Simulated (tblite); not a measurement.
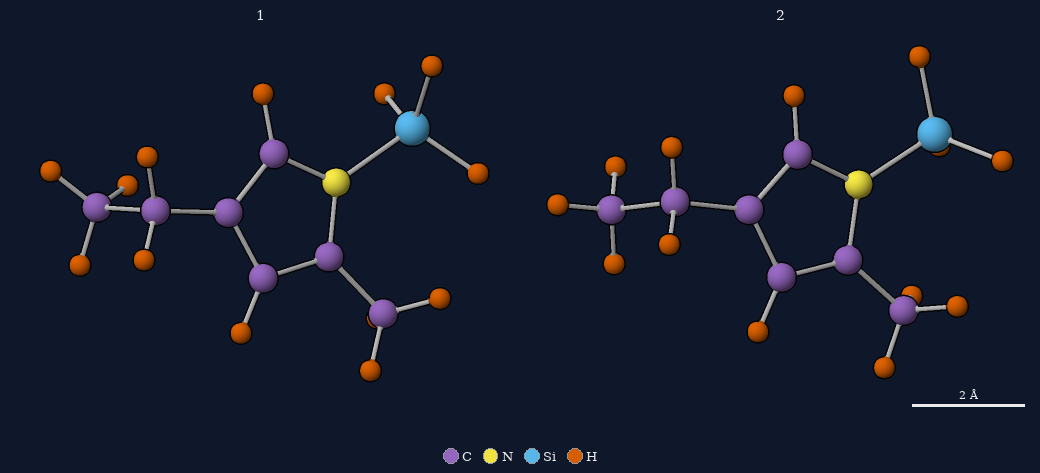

Two geometries of C7H13NSi, drawn at one scale. One is the start of a relaxation, the other its converged end. Style: ball-and-stick. Shown at a tilt.

All numbers below come from GFN2-xTB geometry optimisation, gas phase in tblite 0.8.0. 

### Which one is relaxed?

Structure 2 is the relaxed one. An H atom moves most after the best rigid fit: 1.13 Å. By element the largest moves are H 1.13 Å, C 0.18 Å, Si 0.13 Å, N 0.06 Å. Some distances before and after: N–Si 1.802 → 1.744 Å, C–C 1.379 → 1.422 Å, C–H 1.128 → 1.090 Å, C–H 1.106 → 1.072 Å. Bond angles that change, for instance: C–C–C 121.5° → 129.5°, C–C–N 127.8° → 121.7°, C–C–H 103.4° → 109.5°. Groups turn about N–Si by about 45°, C–C by about 35°. Over 173 geometry steps the energy falls by 62.3 kJ/mol. The run took 2.6 s on 1 thread of Arm Neoverse N1, with other jobs on the host.
